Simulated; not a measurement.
# C$_{2}$HGaO (charge −1, doublet): what the fields show

```xyz
5

C    -0.7724   -0.8851    0.5058
C     0.1759   -1.6913    0.9065
Ga    0.5183   -1.3408    2.9366
O    -1.6423   -0.1244    0.2005
H     0.6775   -2.4120    0.2535
```

Geometry: r2SCAN-D4/def2-SVPD; the highest occupied orbital lies above zero, a sign that basis and functional describe the outermost electron poorly.

The calculation used an electronic-structure code, isolated molecule in a Gaussian basis; Kohn-Sham density functional theory, functional PBE0.

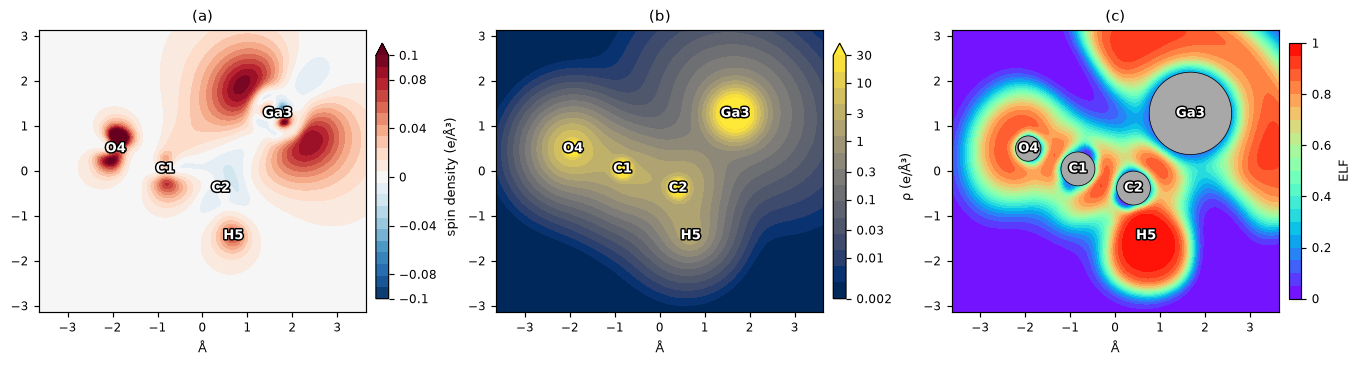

Figure 1. (a) spin density (α minus β); (b) electron density; (c) electron localisation function on the molecular plane. Grey discs cover the atomic cores in the ELF map.

Question: Read the bonding off the picture.

Answer: The plane passes through C, Ga, O and H nuclei.
C–O (1.20 Å): the density is about 3.4 e/Å³ at the midpoint; the ELF peaks at about 0.85 between the atoms: a short, multiple covalent bond.
C–C (1.31 Å): the density is about 2.3 e/Å³ at the midpoint; the ELF peaks at about 0.90 between the atoms (a multiple bond).
C–Ga (2.09 Å): the density is about 0.56 e/Å³ at the midpoint; the ELF peaks at about 0.90 in the valence shell of C, 0.7 Å from its nucleus, and is about 0.45 at the midpoint.
C–H (1.09 Å): the density is about 1.9 e/Å³ at the midpoint; the ELF climbs to about 1 towards the hydrogen, as it does in any bond to H: an ordinary covalent bond to hydrogen.
The ELF also peaks beside O4, away from the bonds: non-bonding electrons, paired or unpaired.
The unpaired spin (1 electron) lies mostly on Ga3 (about 0.8), in electrons by Hirshfeld's partition.

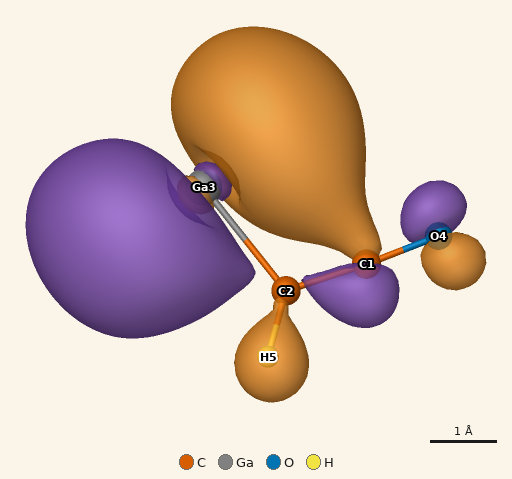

Figure 2. The HOMO (α) at ±0.08 Å⁻³ᐟ² (orange and purple are the two phases), seen at a tilt.

Question: What is the character of this orbital?

Answer: It lies mainly on Ga3 (about 80 %) and C1 (about 5 %); it is symmetric in the molecular plane (an in-plane orbital: σ, lone-pair or in-plane π type). Its energy is 1.31 eV.

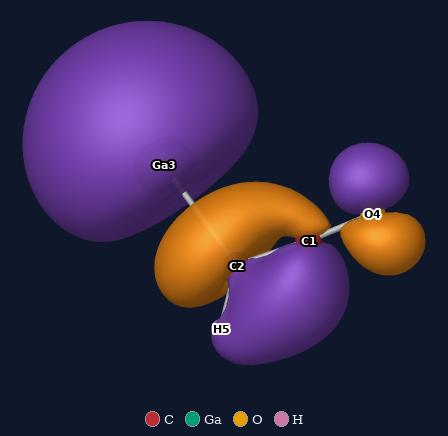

Figure 3. The HOMO (β) at ±0.06 Å⁻³ᐟ² (orange and purple are the two phases), seen at a tilt.

Question: Where does this orbital lie, and at what energy?

Answer: It lies mainly on Ga3 (about 70 %), C2 (about 15 %) and C1 (about 5 %); it is symmetric in the molecular plane (an in-plane orbital: σ, lone-pair or in-plane π type). Its energy is −1.23 eV.

Timing: the run behind this (5 atoms in its input) took 12 s on 2 threads of Arm Neoverse V1. The command was `dft run input.yaml --threads 2 --pin off --max-ram 4350MiB --events-out events.jsonl --progress --plain --runs-dir runs`. The host was shared, so the time is rough. The program was a development build.
